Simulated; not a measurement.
# Atomic motion in the optical modes of AlGaN₂

AlGaN₂ in the trigonal space group P3m1. The arrows show how the atoms move in three of the vibrations at the zone centre; half a period later all arrows turn round. Modes computed with LDA by linear response (a plane-wave cutoff of 420 eV and 9 × 9 × 2 k-points), at the computed lattice constants.

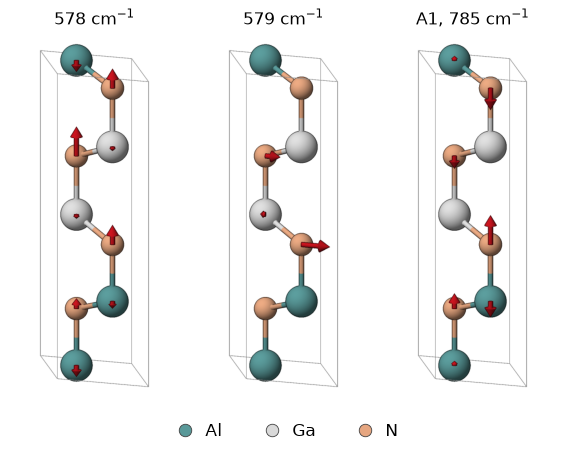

- The mode at 578 cm⁻¹: N has 76 % of the kinetic energy. It is active in infrared absorption and Raman scattering.
- The mode at 579 cm⁻¹ is twofold, so the motion can also point elsewhere; in it the Al atoms stay at rest and the Ga atoms and the N atoms move. It is active in infrared absorption and Raman scattering.
- The A1 mode at 785 cm⁻¹: N has 75 % of the kinetic energy. It is active in infrared absorption and Raman scattering.
- The electric field that a polar vibration sets up near the zone centre splits off a longitudinal mode at a higher frequency, which isn't drawn here.

This is a hypothetical crystal: its structure was drawn up for calculations, not measured.

The run (DFPT phonons and Raman tensors, LDA, AlGaN2, 8 atoms, k-mesh 9×9×2, cutoff 420 eV) took 12 min on 4 threads of Arm Neoverse V2, shared host.
